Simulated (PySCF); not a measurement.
Input

```
{"job": {"kind": "uv", "xc": "wB97X-D", "basis": "def2-SVPD", "nstates": 8, "ntriplets": 3}, "charge": 0, "multiplicity": 1}
C     -0.835992     1.413546    -0.774761
C     -0.995839     0.032021    -0.151588
C     -2.417981    -0.487778    -0.325440
Ge     0.337750    -1.241031    -0.934149
O      1.958483    -0.758339    -0.500016
Si     2.985191     0.172630     0.335938
H     -1.521599     2.125496    -0.315692
H      0.181284     1.779864    -0.640411
H     -1.049365     1.373921    -1.842826
H     -0.779094     0.105247     0.920059
H     -2.536842    -1.457220     0.155516
H     -3.133616     0.205610     0.114585
H     -2.657741    -0.600549    -1.381284
H      0.249411    -2.664451    -0.418704
H      0.393055    -1.254912    -2.447120
H      2.609182     0.176423     1.752788
H      2.922866     1.540282    -0.190219
H      4.282088    -0.454442     0.102145
```

Launched as:

```sh
OMP_NUM_THREADS=1 python probes_run.py task.json out
```

Geometry: GFN2-xTB.

Theory: wB97X-D/def2-SVPD, SCF density, gas phase in PySCF.

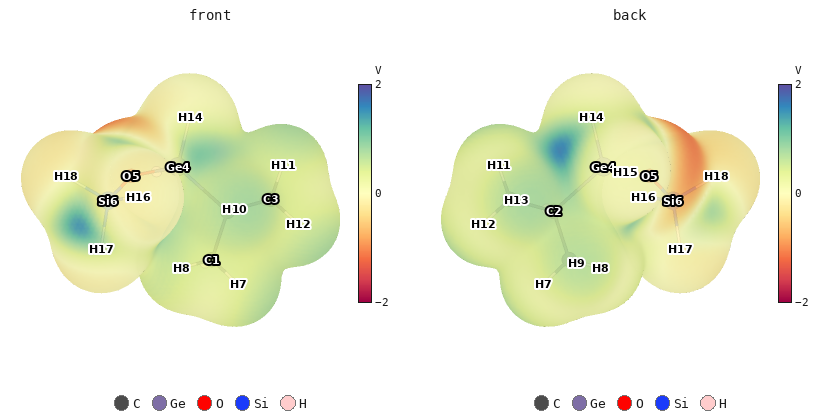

C3H12GeOSi (SMILES C[CH](C)[GeH2][O][SiH3]). The electrostatic potential painted on the density surface at 0.002 e/bohr³, seen from the front and from behind; red is negative and blue positive.

### Describe the electrostatic potential map.

The most negative region (about −1.1 V) lies over O5, the most positive (about +1.5 V) over Ge4 and Si6. O5 is a likely acceptor of a hydrogen bond.

Run time: the TDDFT wB97X-D/def2-SVPD run behind this (18 atoms in its input) took 4.9 min (wall time) on one thread of Intel Xeon at 2.5 GHz, with a peak memory of 1 GiB. The host was shared, so the time is rough.
